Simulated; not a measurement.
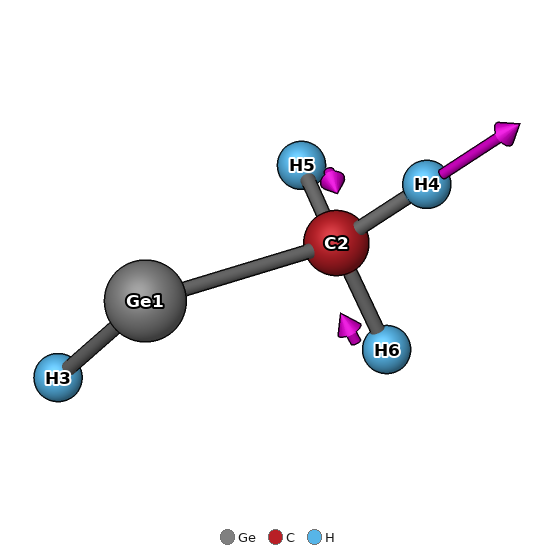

The arrows show one normal mode. Harmonic vibrations computed with RKS PBE0-D4/def2-TZVP at a stationary point of the same level.

Question: Describe the motion.

Answer: Mostly C–H stretching.

Question: At what wavenumber does it lie?

Answer: 3151 cm⁻¹; it is mode 12 of 12 counted from the lowest.

Cost: the PBE0-D4/def2-TZVP vibrational analysis behind this (6 atoms in its input) took 36 s of wall time on 2 threads of Arm Neoverse V1. The host was shared with other jobs. The program was a development build.
